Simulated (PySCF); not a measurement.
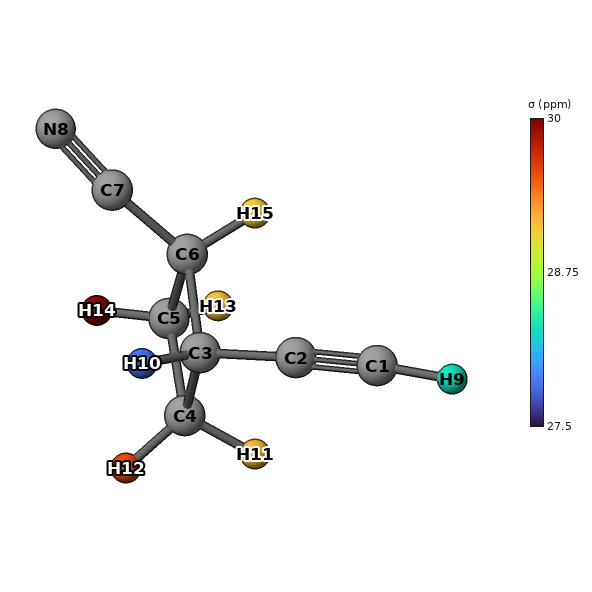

Atoms are coloured by their isotropic NMR shieldings (H only, the others grey). Geometry: a frame of a GFN2-xTB molecular-dynamics simulation, not a minimum. Level of theory: GIAO PBE0/pcSseg-1 NMR shielding, non-relativistic, gas phase (PySCF 2.14.0).

Which H atom is the most shielded (lowest chemical shift)?

Answer. H14 (29.95 ppm).

Which H atom is the least shielded (highest chemical shift)?

Answer. H10 (27.85 ppm).

How wide is the range of H shifts?

Answer. 2.10 ppm.

List the isotropic NMR shieldings of the H atoms.

```json
{"atom": "H9", "σ (ppm)": "28.30"}
{"atom": "H10", "σ (ppm)": "27.85"}
{"atom": "H11", "σ (ppm)": "29.19"}
{"atom": "H12", "σ (ppm)": "29.55"}
{"atom": "H13", "σ (ppm)": "29.15"}
{"atom": "H14", "σ (ppm)": "29.95"}
{"atom": "H15", "σ (ppm)": "29.11"}
```

The PBE0/pcSseg-1 NMR shielding run behind this (15 atoms in its input) took 58 s of wall time on one thread (processor not recorded).
